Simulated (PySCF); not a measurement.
**NMR shielding calculation, with input and output: C5H5F**

- system: C5H5F
- method: GIAO WP04/pcSseg-2 NMR shielding, non-relativistic, gas phase (PySCF 2.14.0)

The geometry comes from this level: PBE0-D3(BJ)/def2-SVP. Figures and captions count atoms from 1; the log counts them from 0 in places.

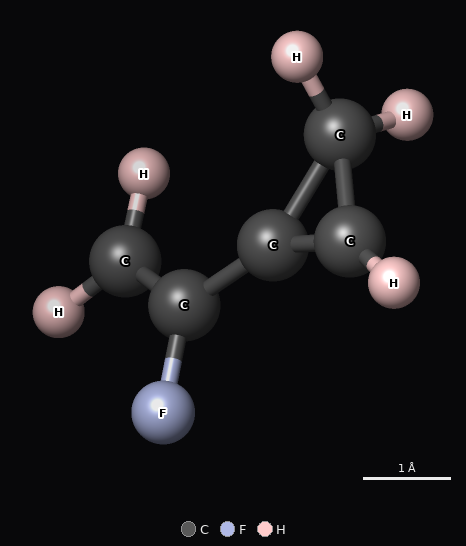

Fig. 1: The structure as given in the input (ball-and-stick view, seen at a tilt).

**The input**
```
{"job": {"kind": "nmr", "xc": "WP04", "basis": "pcSseg-2", "pop": false}, "charge": 0, "multiplicity": 1}
C      1.805607    -0.790273     0.361394
C      1.053764    -0.129990    -0.525742
F      1.553819     0.230014    -1.710348
C     -0.312058     0.251719    -0.320405
C     -1.408538     0.824026    -0.731142
C     -1.461920     0.213778     0.635689
H      1.375993    -1.074016     1.321589
H      2.841410    -1.046832     0.135243
H     -1.955331     1.363085    -1.499139
H     -2.004717    -0.732159     0.793776
H     -1.448243     0.862503     1.526435
```

The first line tells a small driver script what to run in PySCF; the rest is the geometry in Å.

Launch command:
```bash
OMP_NUM_THREADS=1 python <driver script> task.json out
```

**The program's output**
```
coarse grid: 9616 points
cycle   1  E = -299.7571539090  dE =  8.583e-01  |g| = 8.471e-01  |ddm| = 2.432e+00
cycle   2  E = -299.6388069312  dE =  1.183e-01  |g| = 1.211e+00  |ddm| = 1.343e+00
cycle   3  E = -299.8783432396  dE = -2.395e-01  |g| = 1.720e-01  |ddm| = 8.180e-01
cycle   4  E = -299.8837739359  dE = -5.431e-03  |g| = 6.207e-02  |ddm| = 1.602e-01
cycle   5  E = -299.8844233644  dE = -6.494e-04  |g| = 3.713e-02  |ddm| = 6.742e-02
cycle   6  E = -299.8847598499  dE = -3.365e-04  |g| = 5.577e-03  |ddm| = 2.902e-02
cycle   7  E = -299.8847650725  dE = -5.223e-06  |g| = 3.196e-03  |ddm| = 5.845e-03
cycle   8  E = -299.8847677958  dE = -2.723e-06  |g| = 7.580e-04  |ddm| = 2.500e-03
final grid: 94504 points
cycle   9  E = -299.8919350329  dE = -1.267e-04  |g| = 7.793e-03  |ddm| = 7.297e-02
cycle  10  E = -299.8919220304  dE =  1.300e-05  |g| = 1.134e-02  |ddm| = 1.263e-02
cycle  11  E = -299.8919475887  dE = -2.556e-05  |g| = 2.235e-03  |ddm| = 7.342e-03
cycle  12  E = -299.8919486143  dE = -1.026e-06  |g| = 7.151e-04  |ddm| = 2.294e-03
cycle  13  E = -299.8919487176  dE = -1.032e-07  |g| = 4.014e-04  |ddm| = 7.235e-04
cycle  14  E = -299.8919487562  dE = -3.869e-08  |g| = 8.182e-05  |ddm| = 3.238e-04
cycle  15  E = -299.8919487574  dE = -1.185e-09  |g| = 4.168e-05  |ddm| = 7.814e-05
cycle  16  E = -299.8919487578  dE = -4.176e-10  |g| = 4.450e-06  |ddm| = 2.940e-05
```

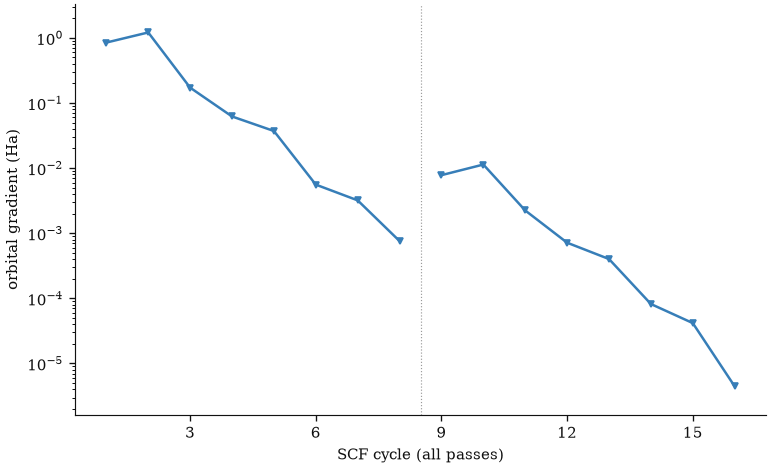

Fig. 2: Convergence of the self-consistent field: orbital gradient against the SCF cycle. The dotted line marks the change from a coarse to the final integration grid. The first 8 cycles use a coarse grid, the final grid takes over at cycle 9, and the field converges after 16 cycles in all.

```
converged SCF energy = -299.8919487578

GIAO shielding tensors (ppm)
atom      isotropic    diamagn.    paramagn.     s11        s22        s33       span
  0 C       62.390     255.155    -192.765    -34.392     74.960    146.602    180.994
  1 C        0.649     249.557    -248.908   -102.292     48.699     55.542    157.834
  2 F      287.606     470.177    -182.571    202.628    295.133    365.056    162.428
  3 C       51.047     258.322    -207.276    -87.622     86.391    154.370    241.992
  4 C       55.835     263.090    -207.254    -67.557     67.522    167.542    235.099
  5 C      160.364     246.313     -85.950    120.386    135.446    225.259    104.874
  6 H       26.641      32.116      -5.475     24.744     24.807     30.374      5.630
  7 H       26.444      29.422      -2.977     24.324     25.373     29.636      5.312
  8 H       24.585      31.113      -6.528     21.883     24.796     27.076      5.192
  9 H       30.149      30.681      -0.532     25.625     27.121     37.701     12.076
 10 H       30.146      30.694      -0.548     25.627     27.119     37.692     12.066
```

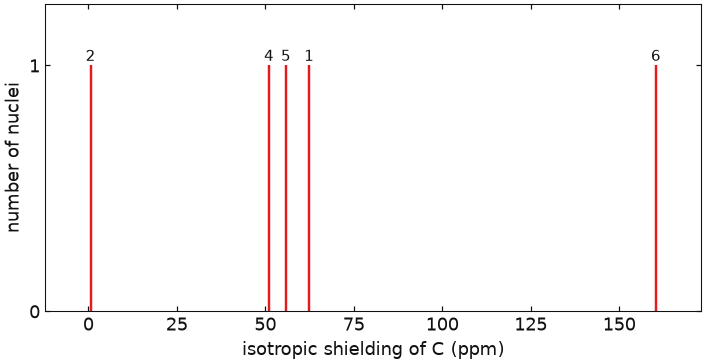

Fig. 3: Isotropic shieldings of the carbon nuclei in this fixed geometry, labelled by atom number; shielding grows to the right, so chemical shift grows to the left. The least shielded is C2 (0.6 ppm), the most shielded C6 (160.4 ppm).

**Results in brief**

| quantity | value |
| --- | --- |
| outcome | converged |
| total energy | −299.891949 hartree |
| HOMO | −8.00 eV |
| LUMO | −3.38 eV |
| dipole moment | 1.24 D |
| isotropic shielding, C | 0.6 to 160.4 ppm |
| isotropic shielding, F | 287.6 ppm |
| isotropic shielding, H | 24.6 to 30.1 ppm |
| hardware | 1 CPU thread, shared host |
| wall time | 40 s |
| peak memory | 1.2 GiB |

Hardware: one thread of Arm Neoverse V1. The machine was shared with other jobs.
